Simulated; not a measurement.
```
Ba V Tl O
1.0
     8.15421    0.00000    0.00000
    -4.07711    7.06176    0.00000
     0.00000    0.00000    6.92128
Ba V Tl O
2 3 5 12
Direct
  0.00000 0.00000 0.23552
  0.00000 0.00000 0.76448
  0.50000 0.00000 0.00000
  0.00000 0.50000 0.00000
  0.50000 0.50000 0.00000
  0.50000 0.00000 0.50000
  0.00000 0.50000 0.50000
  0.50000 0.50000 0.50000
  0.33333 0.66667 0.22489
  0.66667 0.33333 0.77511
  0.33890 0.34334 0.81444
  0.65666 0.99556 0.81444
  0.00444 0.66110 0.81444
  0.34334 0.33890 0.18556
  0.99556 0.65666 0.18556
  0.66110 0.00444 0.18556
  0.66110 0.65666 0.18556
  0.34334 0.00444 0.18556
  0.99556 0.33890 0.18556
  0.65666 0.66110 0.81444
  0.00444 0.34334 0.81444
  0.33890 0.99556 0.81444
```

Space group P-3m1; a generated structure, not necessarily the stable one; not relaxed (largest force 0.8 eV/Å); computed pressure about 3 GPa in this cell; PAW files of the earlier set (soft_1); spin-polarised.

Computed with an electronic-structure code Kohn-Sham DFT of a periodic cell, PBE, DFT+U, built-in PAW.

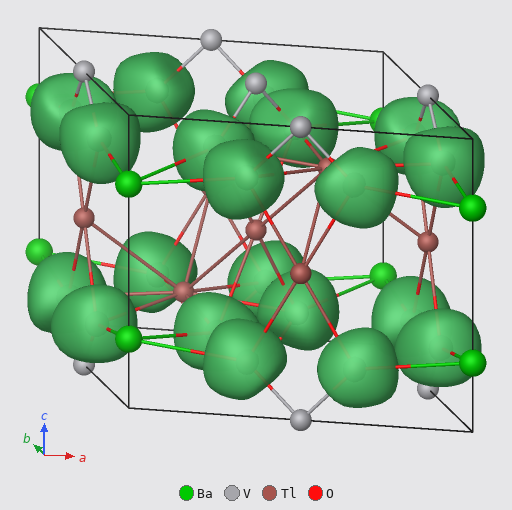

Ba2Tl5V3O12. Isosurface of the ELF at 0.6 (green), seen slightly off an axis. Only the valence region is drawn (cores and ρ < 0.01 e/Å³ removed). Sticks mark near contacts.

In a PAW calculation such maps are meaningful between the atoms, not at the nuclei.

Where are the electrons localised?

The surface consists of twelve regions wrapped around O (the valence shell of each), counted in one cell of 22 atoms. Any copies at cell faces, edges or corners count once.

Values along the shortest contacts:
V–O (1.82 Å): the ELF peaks at about 0.80 in the valence shell of O, 0.5 Å from its nucleus, and is about 0.25 at the midpoint: no shared electron pair shows on this line. Tl–O (2.53 Å): the ELF is about 0.15 at the midpoint: no shared electron pair shows on this line.

Time and hardware: the run behind this (22 atoms in its input) took 75 s of wall time on 8 threads of Intel Xeon 6975P-C (Granite Rapids), with a peak memory of 7.9 GiB. Command: `dft run input.yaml --threads 8 --pin off --max-ram 20480MiB --backend cpu --events-out ev --progress --plain --runs-dir out`. The host was shared, and the program was a development build.
